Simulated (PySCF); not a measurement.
```yaml
atoms:
  - { symbol: C, position_ang: [-1.5315, -0.0686, -0.0603] }
  - { symbol: C, position_ang: [-0.0928, -0.3992, 0.0993] }
  - { symbol: C, position_ang: [0.9028, 0.4647, -0.0972] }
  - { symbol: C, position_ang: [2.2552, 0.1113, 0.0647] }
  - { symbol: N, position_ang: [3.3604, -0.1678, 0.1938] }
  - { symbol: H, position_ang: [-2.0591, -0.2444, 0.8773] }
  - { symbol: H, position_ang: [-1.9805, -0.7190, -0.8111] }
  - { symbol: H, position_ang: [-1.6725, 0.9677, -0.3578] }
  - { symbol: H, position_ang: [0.1332, -1.4159, 0.3956] }
  - { symbol: H, position_ang: [0.7203, 1.4898, -0.3945] }
```

Geometry: GFN2-xTB.

Theory: PySCF, PBE0/pcSseg-1, SCF density, gas phase, non-relativistic.

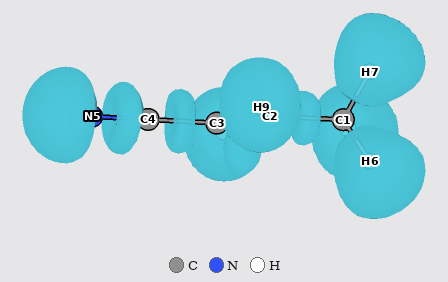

C4H5N (SMILES C/C=C/C#N). Isosurface of the ELF at 0.8 (cyan), seen from one side. Core shells and regions of very low density are left out.

Describe the localisation domains.

The ELF exceeds this value in three regions between bonded C–C atoms (shared pairs), one region between bonded C–N atoms (shared pairs), five regions around hydrogen nuclei and one lobe on N, pointing away from the bonds (lone pairs).

Values along some short contacts:
C–N (1.15 Å): the ELF peaks at about 0.85 between the atoms; a short, multiple covalent bond. C–C (1.33 Å): the ELF peaks at about 0.95 between the atoms: a short, multiple covalent bond.

The PBE0/pcSseg-1 NMR shielding run behind this (10 atoms in its input) took 9.8 s on one thread of Arm Neoverse V1, with a peak memory of 0.48 GiB. The host was shared with other jobs, which can slow a run.
